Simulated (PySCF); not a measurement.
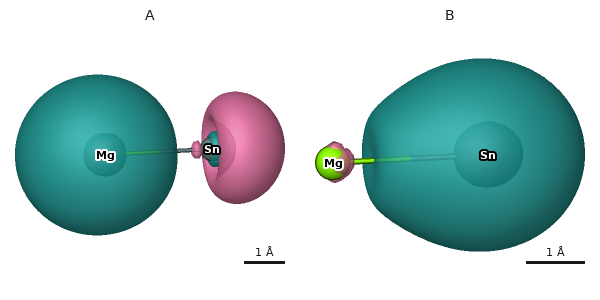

Figure 1: MgSn (triplet). Two frontier β-spin orbitals, each drawn at the value that holds 80 % of its norm (teal and pink are the two phases), in no order; of a degenerate pair one member is drawn.

⟨S²⟩ = 2.11, above the pure value of 2.00; core potentials replace the inner electrons of Sn.

These are results of PBE0/def2-SVP, non-relativistic Hamiltonian with scalar-relativistic core potentials where named, at a bond length of 2.787 Å in PySCF 2.14.0, not measurements.

> Name the orbitals and rank them from lowest to highest energy.

Orbital B: σ, occupied in this spin, −10.48 eV; mainly on Sn (85 %).
Orbital A: σ, occupied in this spin, −5.99 eV; mainly on Mg (80 %).
